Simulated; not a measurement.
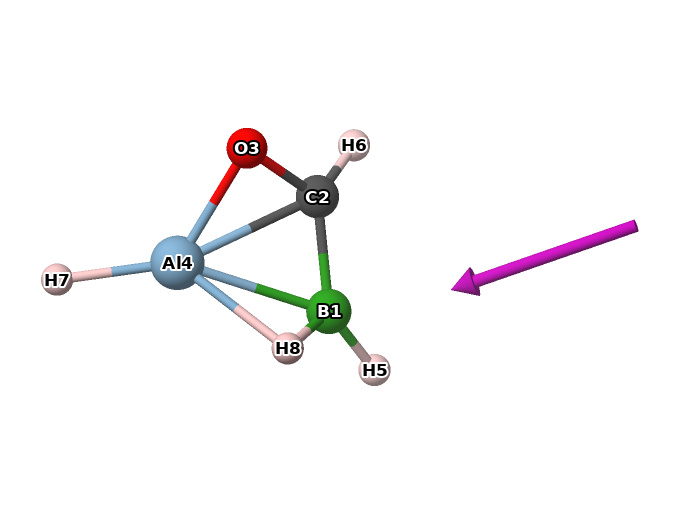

The arrow beside the molecule shows the direction of the dipole moment, from the negative to the positive end (its length means nothing). The geometry was computed by an optimisation with PBE-D4/def2-SVP. No frequency run is at hand to confirm it as a minimum. Method: RKS PBE-D4/def2-SVP.

Q: How large is the dipole moment?

A: 1.79 D; it points from the side of H6 to the side of H7 (the outermost atoms at the two ends).

Cost: the run behind this (8 atoms in its input) took 27 s on 2 threads of Arm Neoverse V2. The host was shared, and the program was a development build.
